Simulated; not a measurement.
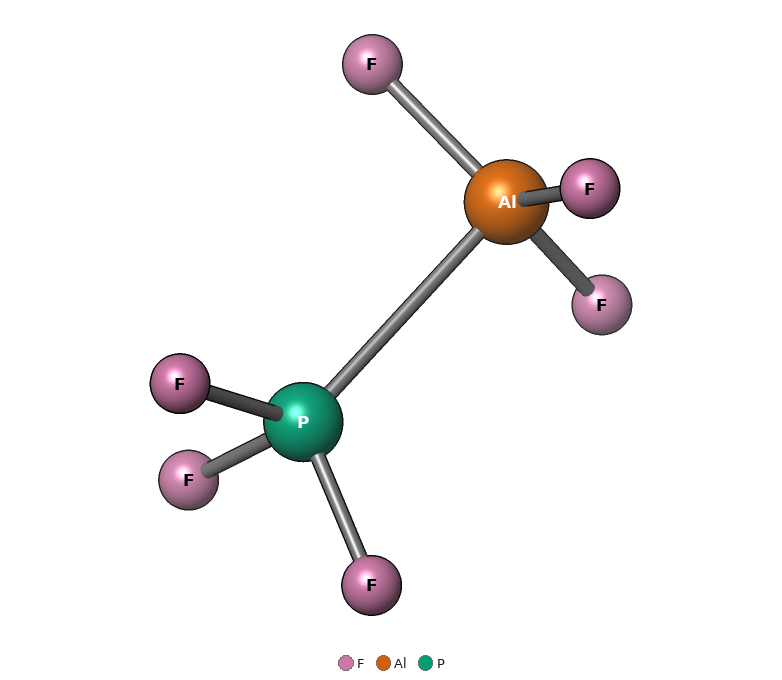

Starting geometry of the run.

Input file:

```yaml
crystal:
  periodic: [false, false, false]
  atoms:
    - {symbol: F, position_ang: [-0.091803, -1.818215, 1.441054]}
    - {symbol: Al, position_ang: [0.852180, -1.158821, 0.266342]}
    - {symbol: F, position_ang: [2.188908, -0.308823, 0.709648]}
    - {symbol: F, position_ang: [0.783436, -1.790253, -1.251064]}
    - {symbol: P, position_ang: [-0.625453, 0.850640, -0.195090]}
    - {symbol: F, position_ang: [-0.895599, 1.811749, 0.979096]}
    - {symbol: F, position_ang: [-0.148540, 1.841938, -1.274564]}
    - {symbol: F, position_ang: [-2.063128, 0.571787, -0.675400]}
basis:
  gaussian: {orbitals: "6-31G*"}
hamiltonian: {xc: {name: PBE}, dispersion: d3bj}
md: {timestep: 0.5 fs, n_steps: 20, ensemble: nve, temperature: 300, initial_velocities: maxwell_boltzmann, seed: 169}
```

It was started with:

```sh
dft run in.yaml --threads 4 --pin off --events-out ev --progress --plain --max-ram 11315MiB
```

Result (its end):

```
mean field -32170.73781994 eV, -1182.2528087735 hartree, gradient 2.4e-5 eV, S^2 0.000000; 1 other end points of the search recorded, 0 dependent functions left out
the calculation of the forces begins
reference -32170.73787005 eV, -1182.2528106149 hartree; 41, 41 occupied and 87, 87 virtual orbitals, 1174 factors
md step    20: t =    10.00 fs  T =   321.3 K  F+E_penalty+E_count = -32170.89769109 eV  E_kin = 0.249183 eV  conserved = -32170.64850834 eV  (27 SCF iters)
Total energy: -32170.89774119 eV, -1182.2586857712 hartree
Atom 0 at    -0.078623    -1.876634     1.451107 Å, force    -0.102928     0.093494     0.246462 eV/Å
Atom 1 at     0.871827    -1.134610     0.311980 Å, force    -1.536355    -1.576683    -1.792139 eV/Å
Atom 2 at     2.208313    -0.323666     0.689130 Å, force     1.478157     1.061176     0.559972 eV/Å
Atom 3 at     0.780554    -1.805712    -1.257001 Å, force     0.009602     0.528738     0.897367 eV/Å
Atom 4 at    -0.646804     0.832497    -0.206868 Å, force     0.319944     0.887163     0.190045 eV/Å
Atom 5 at    -0.880073     1.842384     1.020615 Å, force    -0.046014    -0.506031    -0.515674 eV/Å
Atom 6 at    -0.126534     1.881214    -1.299417 Å, force    -0.177084    -0.481046     0.324664 eV/Å
Atom 7 at    -2.123457     0.585793    -0.721277 Å, force     0.054677    -0.006811     0.089303 eV/Å
Dipole moment:    -0.348740     0.508497    -0.047267 e Å
```

The calculation finished and met its thresholds.

Cost: the calculation behind this (8 atoms in its input) took 11 s on 4 threads of AMD EPYC 9R45. The host was shared, so the time is rough. The program was a development build.
